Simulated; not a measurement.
# LiCaCl3 (model cell, started as cubic perovskite with Ca in the octahedra): a soft mode frozen in

Which phase does LiCaCl3 (model cell, started as cubic perovskite with Ca in the octahedra) fall into along its unstable mode, and how much energy does it gain?

Program: an electronic-structure code. Level of theory: DFT PBEsol, scalar-relativistic, plane waves, PAW; PAW set soft_1. Results are calculated unless marked as measured.

The structure was built from a prototype and need not be the compound's stable phase.

### 1. Set-up

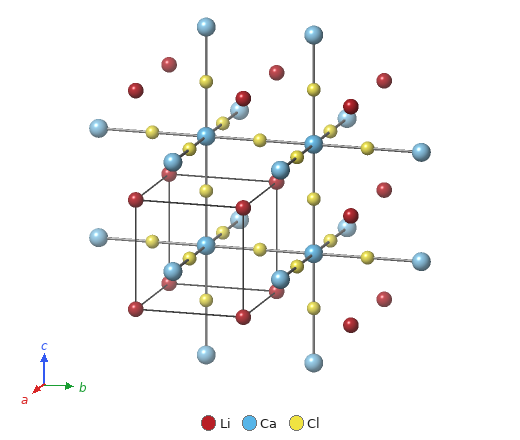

Start, viewed slightly off an axis; lithium red, calcium blue, chlorine yellow. 1×2×2 cells are drawn. Some periodic images of atoms are drawn too.

### 2. Phonons on a q mesh

The cell comes from relaxations at this level that are not shown. Stability and thermal properties need the whole zone. Linear response on a 2×2×2 q mesh gives force constants as far as a supercell of that size would, and the tensors from the zone-centre run are typed in so that the long-range dipole term is interpolated apart.

input.yaml reads:

```yaml
crystal:
  lattice:
    - [5.2669287819, 0.0, 0.0]
    - [0.0, 5.2669287819, 0.0]
    - [0.0, 0.0, 5.2669287819]
  atoms:
    - { symbol: Li, position: [0.0, 0.0, 0.0] }
    - { symbol: Ca, position: [0.5, 0.5, 0.5] }
    - { symbol: Cl, position: [0.5, 0.5, 0.0] }
    - { symbol: Cl, position: [0.5, 0.0, 0.5] }
    - { symbol: Cl, position: [0.0, 0.5, 0.5] }
kpoints:
  mp_grid: { grid: [4, 4, 4] }
hamiltonian:
  xc: pbesol
  pseudopotentials: { kind: paw, paw: { folder: soft_1 }, xc_functional: pbe }
scf:
  occupations: { method: fixed }
output:
  eigenvalues: true
phonons:
  method: dfpt
  qmesh: [2, 2, 2]
  temperatures: { t_max: 1000, t_step: 50 }
  qpath:
    path:
      - [[0.0, 0.0, 0.0], [0.0, 0.5, 0.0], [0.5, 0.5, 0.0], [0.0, 0.0, 0.0], [0.5, 0.5, 0.5], [0.0, 0.5, 0.0]]
      - [[0.5, 0.5, 0.5], [0.5, 0.5, 0.0]]
    npoints: 10
  non_analytic_term:
    high_frequency_dielectric_tensor: [[2.6363, 0.0, 0.0], [0.0, 2.6363, 0.0], [0.0, 0.0, 2.6363]]
    born_effective_charges:
      - { species: Li, tensor: [[1.3468, 0.0, 0.0], [0.0, 1.3468, 0.0], [0.0, 0.0, 1.3468]] }
      - { species: Ca, tensor: [[2.3743, 0.0, 0.0], [0.0, 2.3743, 0.0], [0.0, 0.0, 2.3743]] }
      - { species: Cl, tensor: [[-0.8776, 0.0, 0.0], [0.0, -0.8776, 0.0], [0.0, 0.0, -1.9659]] }
      - { species: Cl, tensor: [[-0.8776, 0.0, 0.0], [0.0, -1.9659, 0.0], [0.0, 0.0, -0.8776]] }
      - { species: Cl, tensor: [[-1.9659, 0.0, 0.0], [0.0, -0.8776, 0.0], [0.0, 0.0, -0.8776]] }
    source: "zone-centre run at this cell"
```

The run is started by

```
$ dft run input.yaml --threads 4 --pin off --max-ram 16384MiB --backend cpu --events-out ev --progress --plain --runs-dir out
```

Numbers of over 12 decimals in the logs are rounded to 6 here.

The program printed:

```text
Engine: dft, aarch64-unknown-linux-gnu
Pseudopotentials: kind: paw
Pseudopotential: Li, paw, valence charge 3, recommended cutoff 420 eV (normal), soft_1/Li.paw
Pseudopotential: Ca, paw, valence charge 10, recommended cutoff 420 eV (normal), soft_1/Ca.paw
Pseudopotential: Cl, paw, valence charge 7, recommended cutoff 420 eV (normal), soft_1/Cl.paw
Functional definition: PBEsol
  exchange = pbesol_x
  correlation = pbesol_c
Crystal: 5 atoms, lattice volume = 146.107 Å³
Basis set: ecut = 420 eV, 2897 PW (Γ), exchange–correlation on 72×72×72 points (8 copies of the dense FFT grid, shifted against one another)
Bands: 22, of which v1, the nominal top of the filled ones, is band 17 counted from 1 (16 counted from 0)
Symmetry: 48 space group operations
k-points: 10 of 64
Non-local potential: Li, projectors of the file, l = 0: 3, l = 1: 2, l = 2: 1
Non-local potential: Ca, projectors of the file, l = 0: 3, l = 1: 2, l = 2: 2
Non-local potential: Cl, projectors of the file, l = 0: 2, l = 1: 2, l = 2: 1
PAW form: soft (Blöchl's): semilocal exchange-correlation on the pseudo side does not see the compensation charge
PAW frozen core: Ca, regenerated for the run's functional, and the local potential with it (the file was generated under x = pbe(κ = 0.804, μ = 0.219515), c = pbe(β = 0.066725))
PAW frozen core: Cl, regenerated for the run's functional, and the local potential with it (the file was generated under x = pbe(κ = 0.804, μ = 0.219515), c = pbe(β = 0.066725))
PAW one-centre angular grid: Li, 110 points (default); XC on 64 Gauss nodes
PAW one-centre angular grid: Ca, 110 points (default); XC on 64 Gauss nodes
PAW one-centre angular grid: Cl, 110 points (default); XC on 64 Gauss nodes
Initial density: superposition of atomic densities (chi_scale 0.1, normalization cell), built separately for each of the 2 bonded fragments (scf.initial_density.interfragment_charge_transfer: auto; true builds it for the cell as a whole; a typed value also counts as a typed key of the start: scf.initial_density.chi_scale says what that changes, if anything)
Initial wavefunctions: pseudopotential atomic-orbital guess
Functional: x = pbesol(κ = 0.804, μ = 0.123457), c = pbesol(β = 0.046)
SCF iter   1: F=—  HF=-5191.874537 eV  |F-HF|=—  |Δ(HF+E_count)|=         —  Δρ=4.99e-2  dr2=9.18e0  ethr=3.10e-3  ⟨swp⟩=6.1  Hψ=1124  notcnv=0  defer=22
preconditioner: auto → Resta (q_TF=auto, 2.140 Å⁻¹)  ε∞=4.4  [insulator: Δε(μ)=2.151 eV  Ē_g=8.133 eV  n_scr=26 (ndim 8)  ℏωp=15.0 eV  f_vac=0.000  ε∞_Penn≈4.4]
SCF iter   2: F=—  HF=-5189.181412 eV  |F-HF|=—  |Δ(HF+E_count)|=    2.69e0  Δρ=1.62e-2  dr2=1.59e0  ethr=3.10e-3  ⟨swp⟩=4.8  Hψ=648  notcnv=0  defer=18
SCF iter   3: F=—  HF=-5188.631300 eV  |F-HF|=—  |Δ(HF+E_count)|=   5.50e-1  Δρ=7.89e-3  dr2=4.20e-1  ethr=3.10e-3  ⟨swp⟩=3.6  Hψ=434  notcnv=0  defer=20
SCF iter   4: F=—  HF=-5188.477340 eV  |F-HF|=—  |Δ(HF+E_count)|=   1.54e-1  Δρ=2.06e-3  dr2=2.22e-2  ethr=1.24e-3  ⟨swp⟩=4.0  Hψ=456  notcnv=0  defer=21
SCF iter   5: F=—  HF=-5188.481002 eV  |F-HF|=—  |Δ(HF+E_count)|=   3.66e-3  Δρ=7.99e-4  dr2=1.96e-3  ethr=6.52e-5  ⟨swp⟩=3.7  Hψ=427  notcnv=0  defer=27
SCF iter   6: F=—  HF=-5188.482094 eV  |F-HF|=—  |Δ(HF+E_count)|=   1.09e-3  Δρ=1.61e-4  dr2=5.57e-5  ethr=5.76e-6  ⟨swp⟩=4.4  Hψ=421  notcnv=0  defer=30
SCF iter   7: F=—  HF=-5188.482162 eV  |F-HF|=—  |Δ(HF+E_count)|=   6.74e-5  Δρ=3.10e-5  dr2=2.91e-6  ethr=1.64e-7  ⟨swp⟩=2.1  Hψ=362  notcnv=0  defer=26
SCF iter   8: F=—  HF=-5188.482160 eV  |F-HF|=—  |Δ(HF+E_count)|=   1.38e-6  Δρ=7.20e-6  dr2=1.21e-7  ethr=8.56e-9  ⟨swp⟩=2.1  Hψ=386  notcnv=0  defer=23
SCF iter   9: F=—  HF=-5188.482160 eV  |F-HF|=—  |Δ(HF+E_count)|=   2.84e-7  Δρ=1.63e-6  dr2=6.12e-9  ethr=3.56e-10  ⟨swp⟩=2.2  Hψ=353  notcnv=0  defer=23
SCF iter  10: F=—  HF=-5188.482160 eV  |F-HF|=—  |Δ(HF+E_count)|=   1.59e-8  Δρ=4.06e-7  dr2=2.63e-10  ethr=1.80e-11  ⟨swp⟩=2.0  Hψ=367  notcnv=0  defer=23
SCF iter  11: F=—  HF=-5188.482160 eV  |F-HF|=—  |Δ(HF+E_count)|=   1.13e-9  Δρ=1.00e-7  dr2=1.45e-11  ethr=1.00e-12  ⟨swp⟩=2.1  Hψ=319  notcnv=0  defer=23
SCF iter  12: F=-5188.482160 eV  HF=-5188.482160 eV  |F-HF|=3.64e-12  |Δ(HF+E_count)|=  2.55e-11  Δρ=2.25e-8  dr2=9.04e-13  ethr=1.00e-12  ⟨swp⟩=15.7  Hψ=1720  notcnv=0
SCF 1 converged in 12 iterations: F = -5188.482160 eV  dr2 = 9.04e-13
  greatest PAW one-centre occupation: 0.999 electrons in one spin orbital (limit 2), on the Li atom at site 0 (counted from 0), in its partial waves of l = 0
NSCF: frozen V_eff on 10 k-points
NSCF: frozen V_eff on 27 k-points
DFPT response loops at q = (0, 0, 0) (fractional): preconditioner auto → none (the input reference at scf.mixing.eps_inf says where Resta's filter doesn't serve); β = 0.50; Broyden in place of MSR1
NSCF: frozen V_eff on 54 k-points
DFPT response loops at q = (0, 0, -0.5) (fractional): mixed as the last ones told, above
NSCF: frozen V_eff on 54 k-points
DFPT response loops at q = (0, -0.5, -0.5) (fractional): mixed as the last ones told, above
NSCF: frozen V_eff on 54 k-points
DFPT response loops at q = (-0.5, -0.5, -0.5) (fractional): mixed as the last ones told, above
SCF converged after 12 iterations
Free energy (F): -5188.482160 eV
Harris-Foulkes:  -5188.482160 eV  (|F-HF|=3.64e-12)
Internal energy: -5188.482160 eV  (E = F + TS)
E sigma→0 (E₀):  -5188.482160 eV
Fermi energy:    0.561176 eV
--- Per-component energies (eV) ---
  E_band       = -358.077582
  E_kinetic    = 728.172877
  E_local      = -2141.323531  (includes V_loc(G=0)·N_el)
  E_nonlocal   = 166.028241
  E_hartree    = 752.998425
  E_xc         = -455.164283
  E_vxc        = -518.281117  (∫ρ·V_xc dr)
  E_paw        = -2791.342210  (= ΣΔE_a)
  E_vpaw       = -98.671467  (= ΣTr[D̂ρ^β])
  E_aug_tail   = 0.000570  (compensation charges beyond the density's cutoff)
  E_ewald      = -1448.206341
  E_core_change = 0.354091  (= ΣΔE_core)
  E_smearing   = -0.000000  (= −TS)
  E_closure    = 0.000000  (closes the sum)
  Σ components = -5188.482160   (vs F -5188.482160, Δ=0.00e0)
--- Band table (eV; the first three rows and the last of 10) ---
  k-point 0: bands = [... 13 lower, -0.0198, 0.2452, 0.2452, 0.2452, 4.2989, 6.1993, 6.1993, 6.1993, ... 1 higher]
  k-point 1: bands = [... 13 lower, -0.1766, -0.0913, 0.1843, 0.1843, 4.8425, 6.2515, 6.6854, 6.6854, ... 1 higher]
  k-point 2: bands = [... 13 lower, -0.4351, -0.1600, 0.1688, 0.1688, 5.8938, 6.1255, 6.3063, 7.1887, ... 1 higher]
  k-point 9: bands = [... 13 lower, -0.9588, 0.5612, 0.5612, 0.5612, 5.2637, 8.2524, 8.2524, 8.2524, ... 1 higher]
--- Phonons (Γ-DFPT): 4 representative perturbations + reference (Σ response iterations 12) ---
  ASR residual: 1.294e-4 → 0.000e0 eV/Å²; symmetrization residual: 6.354e-7 eV/Å²
  ASR residual per site (eV/Å²): 3.76e-5 1.29e-4 6.64e-5 6.64e-5 6.64e-5
  Γ frequencies (cm⁻¹): -180.68 -180.68 -180.68 -42.12 -42.12 -42.12 0.00 0.00 0.00 105.76 105.76 105.76 301.03 301.03 301.03
--- Phonons (arbitrary-q DFPT): 4 irreducible q on the 2×2×2 mesh ---
  q = [0.0000, 0.0000, 0.0000] (star 1, of the zone-centre solve; hermiticity 1.71e-7, symmetrization 5.17e-13): -180.68 -180.68 -180.68 -42.12 -42.12 -42.12 -0.00 0.00 0.00 105.76 105.76 105.76 301.03 301.03 301.03
  q = [0.0000, 0.0000, -0.5000] (star 3, 9 solved perturbations in 216 linear systems a pass and spin channel, the states on 27 of 64 k-point pairs; hermiticity 6.91e-7, symmetrization 3.47e-7): -171.21 -171.21 -43.30 -43.30 -31.59 60.19 60.19 75.79 86.21 88.02 88.02 248.75 286.28 300.70 300.70
  q = [0.0000, -0.5000, -0.5000] (star 3, 9 solved perturbations in 216 linear systems a pass and spin channel, the states on 27 of 64 k-point pairs; hermiticity 2.88e-7, symmetrization 1.44e-7): -160.48 -160.48 -157.95 -86.29 25.41 25.41 83.64 91.90 91.90 99.74 240.21 254.55 254.55 286.53 300.42
  q = [-0.5000, -0.5000, -0.5000] (star 1, 4 solved perturbations in 81 linear systems a pass and spin channel, the states on 27 of 64 k-point pairs; hermiticity 4.52e-8, symmetrization 1.79e-8): -178.27 -178.27 -178.27 -86.48 -86.48 -86.48 123.54 123.54 123.54 239.64 239.64 244.61 244.61 244.61 294.84
  sum rule: each row above includes the acoustic sum rule's correction from the zone centre's row sums; it moved no ω² by more than (1.21 cm⁻¹)²
  mesh force constants: q→R imaginary residual 3.84e-18; ASR residual 1.294e-4 → 0.000e0 eV/Å²; symmetrization residual 3.553e-15 eV/Å²
  interpolated dispersion: 63 rows × 15 modes
  density of states and harmonic sums: on the 12×12×12 q-mesh, interpolated from the force constants of a 2×2×2 supercell (with the dipole–dipole term of supplied tensors)
  largest difference from the sums on the solved wave vectors: F 8.73e-2 eV, S 1.07e-4 and C_V 3.65e-5 eV/K
  zero-point energy: 0.103071 eV/cell   skipped modes (ω ≤ 0): 464, of them read as no rigid motion or as one in doubt: 461 (5.477e0 modes/cell left out, lowest -180.68 cm⁻¹)   left out of the sums: 3.65e-1 of the cell's modes: C_V's classical limit lies that fraction below 3 k_B per atom; for a crystal, a wire or a layer, F and S can be off by more, and a phonons.interpolated_qmesh denser along its periods is the remedy for the sampling
```

Run time: 53 s. Hardware: 4 threads of Arm Neoverse V1, shared host; peak memory 0.64 GiB.

The column dr2 measures how far the density is from self-consistency, as an energy; F and HF (Harris–Foulkes) agree once it is small.

A gap read on the k-mesh alone can miss the band edges.

This step gave:

```
gap on the k-mesh                                       : 3.738 eV
volume per atom                                         : 29.22 Å³
sum-rule residual before enforcement                    : 1.29e-4 eV/Å²
lowest frequency on the path                            : -180.7 cm⁻¹
point group                                             : m-3m
highest frequency on the path or at a solved wavevector : 360.8 cm⁻¹
highest optical mode at the zone centre (no LO-TO term) : 301.0 cm⁻¹
lowest optical zone-centre mode                         : -180.7 cm⁻¹
lowest mode on the q mesh (acoustic modes at Γ apart)   : -180.7 cm⁻¹
```

Frequencies (cm⁻¹) solved at each irreducible wavevector; negative means imaginary. Frequencies by wavevector, by row:

```
q in reciprocal lattice units  star  mode 1  mode 2  mode 3  mode 4  mode 13  mode 14  mode 15
                        0 0 0     1  -180.7  -180.7  -180.7   -42.1      301      301      301
                     0 0 -0.5     3  -171.2  -171.2   -43.3   -43.3    286.3    300.7    300.7
                  0 -0.5 -0.5     3  -160.5  -160.5  -157.9   -86.3    254.6    286.5    300.4
               -0.5 -0.5 -0.5     1  -178.3  -178.3  -178.3   -86.5    244.6    244.6    294.8
```

Interpolated from a 2×2×2 q mesh, with the LO-TO term (at Γ the limit along the path; where Γ stands inside the path, tables give the limit on arrival). The phonon branches at the labelled points (cm⁻¹):

```
    point  branch 1  branch 2  branch 3  branch 4  branch 12  branch 13  branch 14  branch 15
        Γ      -181      -181       -60       -42        116        301        301        361
        X      -171      -171       -43       -43        249        286        301        301
        M      -160      -160      -158       -86        255        255        286        300
        Γ      -181      -181       -60       -42        116        301        301        361
        R      -178      -178      -178       -86        245        245        245        295
        X      -171      -171       -43       -43        249        286        301        301
jump to R      -178      -178      -178       -86        245        245        245        295
        M      -160      -160      -158       -86        255        255        286        300
```

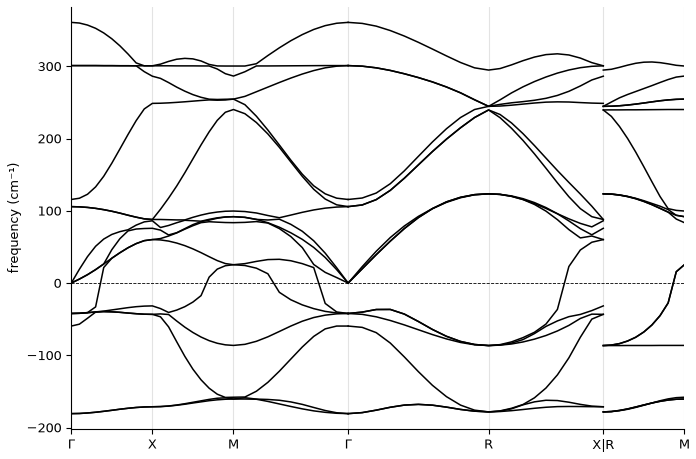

Phonon branches along the path.

Symmetry leaves 4 wavevectors to solve. The lowest mode among them, the acoustic zeros apart, lies at Γ and is imaginary, 180.7i cm⁻¹, so the energy falls along it.

### 3. The mode frozen in, largest atomic shift 0 Å

The mode followed lies at Γ with frequency 180.7i cm⁻¹ and is 3-fold degenerate, the softest among the wavevectors solved. At small amplitude the distorted cell has space group no. 160 by a symmetry search on the positions. The undistorted cell that holds it gives the zero of energy on the same k mesh.

input.yaml, the sections that differ from step 2:

```yaml
scf:
  occupations: { method: gaussian, width: 0.02 }
output:
  forces: true
  stress: true
  eigenvalues: true
# crystal, kpoints, hamiltonian: as in step 2
# phonons: removed
```

The program printed:

```text
[...]
Crystal: 5 atoms, lattice volume = 146.107 Å³
Basis set: ecut = 420 eV, 2897 PW (Γ), exchange–correlation on 72×72×72 points (8 copies of the dense FFT grid, shifted against one another)
Bands: 22, of which v1, the nominal top of the filled ones, is band 17 counted from 1 (16 counted from 0)
Symmetry: 48 space group operations
[...]
k-points: 10 of 64
[...]
P = ⅓ Tr σ = -0.0055 GPa (-0.055 kbar)
--- Band table (eV; the first three rows and the last of 10) ---
  k-point 0: bands = [... 13 lower, -0.0198, 0.2452, 0.2452, 0.2452, 4.2989, 6.1993, 6.1993, 6.1993]
  k-point 1: bands = [... 13 lower, -0.1766, -0.0912, 0.1843, 0.1843, 4.8426, 6.2515, 6.6854, 6.6854]
  k-point 2: bands = [... 13 lower, -0.4351, -0.1600, 0.1688, 0.1688, 5.8939, 6.1256, 6.3063, 7.1887]
  k-point 9: bands = [... 13 lower, -0.9587, 0.5612, 0.5612, 0.5612, 5.2638, 8.2525, 8.2525, 8.2525]
[key lines of the parts left out:]
SCF converged after 9 iterations
Free energy (F): -5188.482160 eV
Fermi energy:    2.430131 eV
```

Wall time 0.87 s (4 threads); peak memory 0.37 GiB.

This step gave:

* pressure: -0.005524 GPa
* energy from the undistorted cell: 0 meV/atom

At this level the gap is 3.74 eV on the k-mesh of the self-consistent run, which can miss the band edges.

### 4. The mode frozen in, largest atomic shift 0.6 Å

The atoms are moved along the unstable eigenvector, the largest shift by 0.6 Å, with the cell fixed.

input.yaml, the sections that differ from step 3:

```yaml
crystal:
  lattice:
    - [5.2669287819, 0.0, 0.0]
    - [0.0, 5.2669287819, 0.0]
    - [0.0, 0.0, 5.2669287819]
  atoms:
    - { symbol: Li, position: [0.065770808, -0.065770808, -0.065770808] }
    - { symbol: Ca, position: [0.5011617764, 0.4988382236, 0.4988382236] }
    - { symbol: Cl, position: [0.4927220277, 0.5072779723, -0.0003666333] }
    - { symbol: Cl, position: [0.4927220277, -0.0003666333, 0.5072779723] }
    - { symbol: Cl, position: [0.0003666333, 0.5072779723, 0.5072779723] }
# kpoints, hamiltonian, scf, output: as in step 3
```

The program printed:

```text
[...]
Crystal: 5 atoms, lattice volume = 146.107 Å³
Basis set: ecut = 420 eV, 2897 PW (Γ), exchange–correlation on 72×72×72 points (8 copies of the dense FFT grid, shifted against one another)
Bands: 22, of which v1, the nominal top of the filled ones, is band 17 counted from 1 (16 counted from 0)
Symmetry: 6 space group operations
[...]
k-points: 13 of 64 (time reversal used)
[...]
P = ⅓ Tr σ = 0.0195 GPa (0.195 kbar)
--- Band table (eV; the first three rows and the last of 13) ---
  k-point 0: bands = [... 13 lower, -0.0685, 0.1485, 0.1777, 0.1777, 4.4641, 6.0742, 6.1434, 6.1434]
  k-point 1: bands = [... 13 lower, -0.2385, -0.1697, 0.1055, 0.1073, 5.0006, 6.1728, 6.5981, 6.6329]
  k-point 2: bands = [... 13 lower, -0.4728, -0.2476, 0.0877, 0.0881, 6.0387, 6.2180, 6.2901, 7.1699]
  k-point 12: bands = [... 13 lower, -1.0317, 0.4652, 0.4652, 0.5110, 5.4720, 8.1149, 8.2520, 8.2520]
[key lines of the parts left out:]
SCF converged after 9 iterations
Free energy (F): -5188.647614 eV
Fermi energy:    2.487533 eV
```

Run time: 1.6 s. Hardware: 4 threads; peak memory 0.35 GiB; 5.6 s of CPU time.

This step gave:

* pressure: 0.01946 GPa
* gap on the k-mesh: 3.953 eV
* energy from the undistorted cell: -33.09 meV/atom

The energy, extrapolated to zero smearing, is -33.09 meV/atom against the undistorted cell.

The run ends at a pressure of 0.02 GPa, with forces up to 0.47 eV/Å.

### 5. Energy along the mode, all amplitudes (two of the runs are shown above)

An imaginary frequency means negative curvature, so the energy should fall and then rise again as anharmonic terms take over.

Numbers from this step:

```yaml
depth_at_the_lowest_point_sampled: 33.09 meV/atom
largest_atomic_shift_at_that_point: 0.6 Å
```

The energy from the parent by largest atomic shift:

```
largest atomic shift (Å)  energy from the parent (meV/atom)
                   0.000                                  0
                   0.040                              -0.15
                   0.080                             -0.601
                   0.140                              -1.84
                   0.220                              -4.54
                   0.320                              -9.57
                   0.450                              -18.8
                   0.600                              -33.1
```

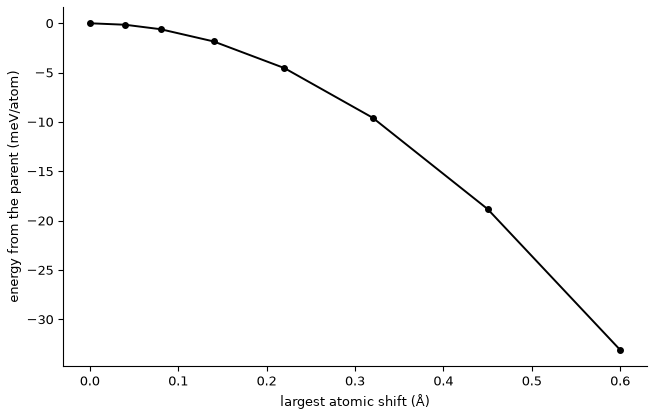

Energy from the parent against largest atomic shift.

Displacement at unit largest shift by atom:

```
atom   x (Å)   y (Å)   z (Å)   size
 Li1   0.577  -0.577  -0.577  0.999
 Ca2   0.010  -0.010  -0.010  0.017
 Cl3  -0.064   0.064  -0.003  0.091
 Cl4  -0.064  -0.003   0.064  0.091
 Cl5   0.003   0.064   0.064  0.091
```

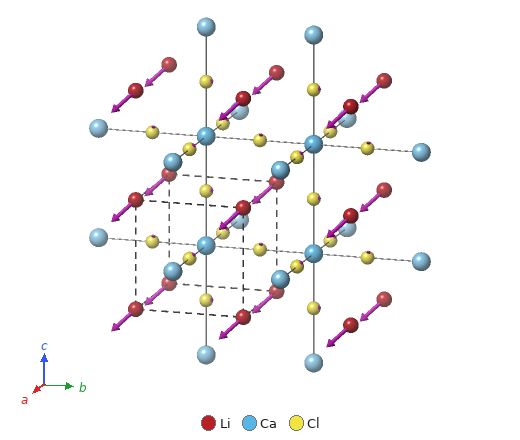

Displacement at unit largest shift as arrows, the longest 0.999 Å. 1×2×2 cells are drawn. Some periodic images of atoms are drawn too.

The lowest of the steps tried is the last one, at 0.6 Å, 33.1 meV/atom below the parent; the bottom of the well need not coincide with a step.

(Continued in part 2 of 3.)

[Logs are printed without paths, hosts, clocks, repeated set-up lines and the standing remarks that a program may print on its own settings, such as how far it seeks lower states.]

[Hosts, paths, dates, database ids (printed as entryN), source tags and the programs' standing remarks are cut or masked in the printed files.]
